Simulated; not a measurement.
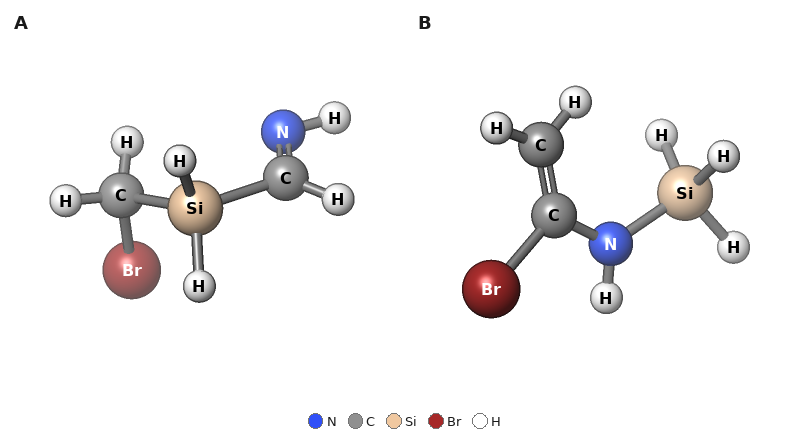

Distant atoms are faded towards the background colour. The computed structure is the end point of a PBE0-D4/def2-TZVP optimisation. No frequency run is at hand to confirm it as a minimum.

How are A and B related: the same structure turned, mirror images, conformers, diastereomers or constitutional isomers?

They are constitutional isomers of C2H6BrNSi: A is [H]/N=C/[SiH2]CBr, B is C=C(Br)N[SiH3]

Of two timed runs behind this (PBE0-D4/def2-TZVP relaxation), the shorter took 55 s of wall time and the longer 86 s, on 4 threads of Arm Neoverse V1. Shared hosts; development build.
